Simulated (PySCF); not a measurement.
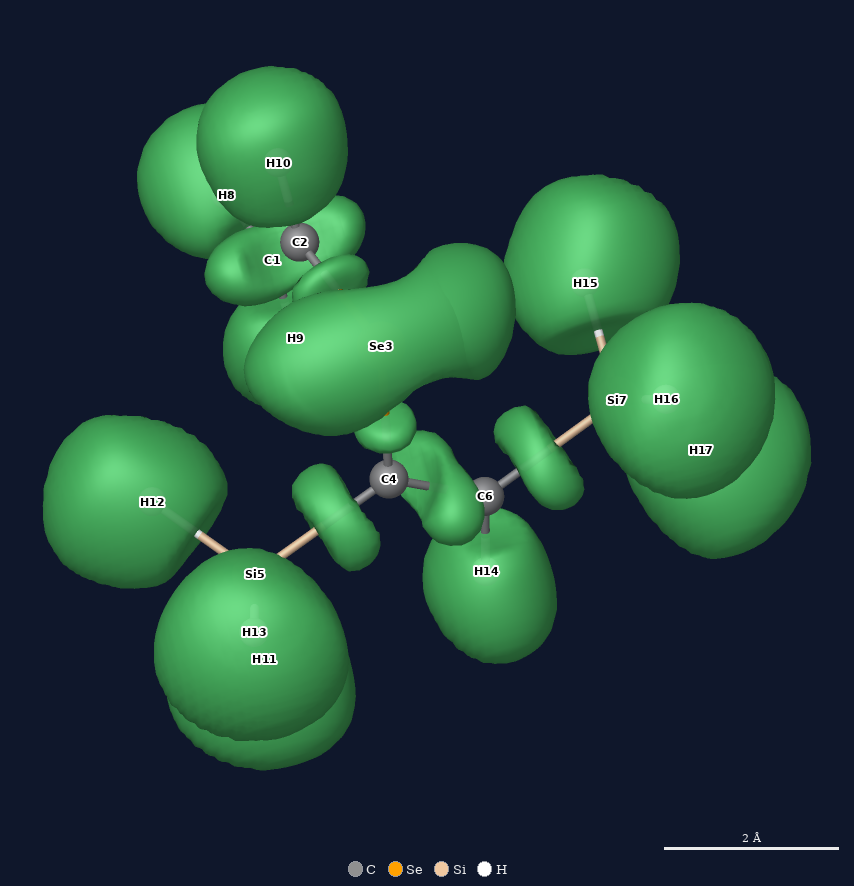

C₄H₁₀SeSi₂. Isosurface of the electron localisation function at 0.8 (green), seen across its widest extent. Core shells and regions of very low density are left out.

Geometry: GFN2-xTB.

Method: PBE0/def2-SVPD, SCF density, gas phase (PySCF 2.14.0).

```xyz
17

C     2.1348   -0.7654    0.5612
C     2.0444   -0.5747   -0.7451
Se    0.4854   -0.1047   -1.7084
C    -0.8140   -0.2406   -0.2624
Si   -1.4688   -1.9959    0.0100
C    -1.1805    0.8630    0.3797
Si   -0.5288    2.5970    0.0118
H     3.0724   -1.0267    1.0226
H     1.2825   -0.6695    1.2136
H     2.9009   -0.6593   -1.4021
H    -2.2539   -1.9941    1.2468
H    -0.3341   -2.9142    0.1116
H    -2.3052   -2.3388   -1.1412
H    -1.9053    0.7483    1.1796
H     0.9226    2.6191    0.2058
H    -0.8791    2.9690   -1.3601
H    -1.1802    3.4992    0.9657
```

**Where are the electrons localised?**

The surface consists of two regions between bonded C–C atoms (shared pairs), two regions between bonded C–Se atoms (shared pairs), two regions between bonded C–Si atoms (shared pairs), ten regions around hydrogen nuclei and one region wrapped around Se (its valence shell).

Values along some short contacts:
C–C (1.32 Å): the ELF peaks at about 0.90 between the atoms (a short, multiple covalent bond). C–Si (1.89 Å): the ELF peaks at about 1 between the atoms; a covalent bond.

Timing: the TDDFT PBE0/def2-SVPD run behind this (17 atoms in its input) needed 72 s (wall time) on one thread of Arm Neoverse V1, with a peak memory of 1 GiB. The host was shared with other jobs, which can slow a run.
